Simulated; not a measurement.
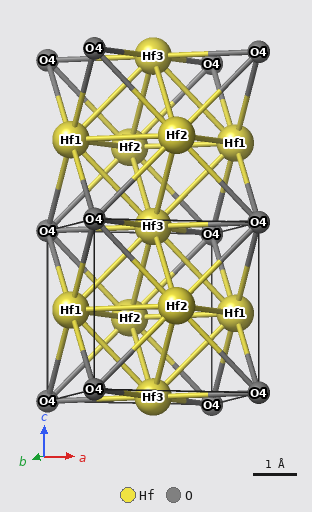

This is the input geometry for a relaxation of a crystal of Hf₃O (built on the Cu3Au (L1_2)_221 type) (coarse preliminary run). Style: ball-and-stick. Shown: the cell of the calculation, repeated 1 × 1 × 2 with one cell outlined, from a free direction.

Case: Cu3Au (L1_2) type (Pm-3m, No. 221).

Theory: DFT PBE, scalar-relativistic, plane waves, PAW.

Input file:
```yaml
crystal:
  lattice:
    - [4.0153381481, 0.0, 0.0]
    - [0.0, 4.0153381481, 0.0]
    - [0.0, 0.0, 4.0153381481]
  atoms:
    - { symbol: Hf, position: [0.0, 0.5, 0.5] }
    - { symbol: Hf, position: [0.5, 0.0, 0.5] }
    - { symbol: Hf, position: [0.5, 0.5, 0.0] }
    - { symbol: O, position: [0.0, 0.0, 0.0] }
basis:
  ecutwfc: 420
kpoints:
  mp_grid: { grid: [4, 4, 4] }
hamiltonian:
  xc: pbe
scf:
  occupations: { method: gaussian, width: 0.1 }
  lower_state_search: "off"
output:
  forces: true
  stress: true
  eigenvalues: true
relax:
  adjacent_minimum: "off"
  f_tol: 0.04
  max_steps: 70
  cell: { stress_tol: 0.4 }
```

Run as
```bash
dft run input.yaml --threads 1 --pin off --max-ram 2560MiB --backend cpu --events-out ev --progress --plain --runs-dir out
```

**Where does the relaxation end?**

The atoms keep their places relative to the cell (all moves are under 0.005 Å). Cell: a = b = c 4.015 → 4.211 Å (+4.9 %). Volume +15.3 %. Near-neighbour distances that change, for instance: Hf1–Hf2 2.839 → 2.978 Å, Hf1–O4 2.839 → 2.978 Å. The space group stays Pm-3m (No. 221). The energy falls by 127 meV per atom in 1 accepted move (2 points after the start). All forces vanish by symmetry, so only the cell relaxes. The pressure goes from 18.07 to 0.10 GPa. At 1 point the geometry stayed and the basis and grid were re-selected for the new cell (energy shift of 6.7 meV per atom at most each time).

History of the run:

```json
{"step": "0", "E − E(0), meV/atom": "0.00", "pressure, GPa": "18.07", "volume, Å³/atom": "16.185", "note": ""}
{"step": "1", "E − E(0), meV/atom": "-120.40", "pressure, GPa": "-0.34", "volume, Å³/atom": "18.669", "note": ""}
{"step": "2", "E − E(0), meV/atom": "-127.05", "pressure, GPa": "0.10", "volume, Å³/atom": "18.669", "note": "same geometry, new basis"}
```

The structure at the end:

```
CELL_PARAMETERS angstrom
4.21109 0.00000 0.00000
0.00000 4.21109 0.00000
0.00000 0.00000 4.21109
ATOMIC_POSITIONS crystal
Hf 0.00000 0.50000 0.50000
Hf 0.50000 0.00000 0.50000
Hf 0.50000 0.50000 0.00000
O 0.00000 0.00000 0.00000
```

After the run, drawn alike:

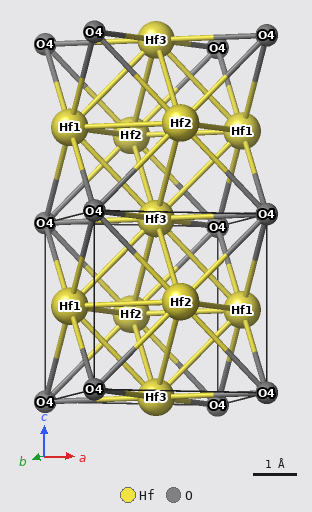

Limits of the set-up: the k-point mesh may be coarse for a cell with partly filled bands.

Cost: the PBE cell relaxation behind this (4 atoms in its input) took 8.5 s on one thread of Intel Xeon Platinum 8375C (Ice Lake), with a peak memory of 0.4 GiB. The host was shared with other jobs. The program was a development build.
